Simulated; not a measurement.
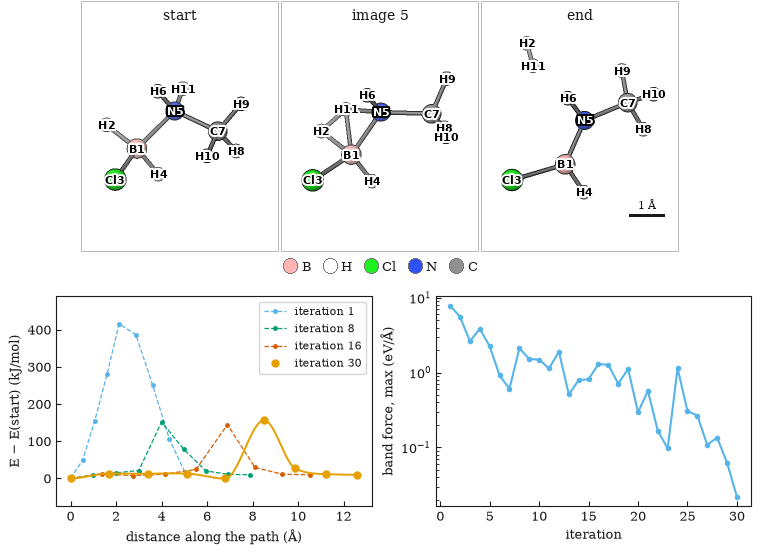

A nudged-elastic-band calculation for CH₇BClN. Images are numbered from 0 (start) to 8 (end). The plot follows the band through its iterations. The picture is a ball-and-stick view, seen at a tilt.

Level of theory: RKS PBE-D4/def2-SVP. Set-up: 7 movable images; climbing image; force threshold 0.05 eV/Å; iteration limit 60; starting path through a guess of the saddle point.

> Did the band converge, and can the barrier be trusted?

The run is converged, with reservations. The band converged in 30 iterations. The largest component of the band force went from 7.9 to 0.022 eV/Å. The climbing image converged on the top of the path. Its vibrational analysis gives one imaginary mode (1147i cm⁻¹), as a transition state must have. The first iteration put the highest image at 416.0 kJ/mol. The highest point, image 5, lies 156.9 kJ/mol above the start and 146.9 kJ/mol above the end; the end is at +10.0 kJ/mol relative to the start. The profile has 3 maxima (images 1, 3, 5) with a dip at image 4 (+0.1 kJ/mol), so the process runs in steps.

Cost: 2.5 min on 2 threads of Intel(R) Xeon(R) 6975P-C (Granite Rapids), on a shared host, peak memory 0.15 GiB.
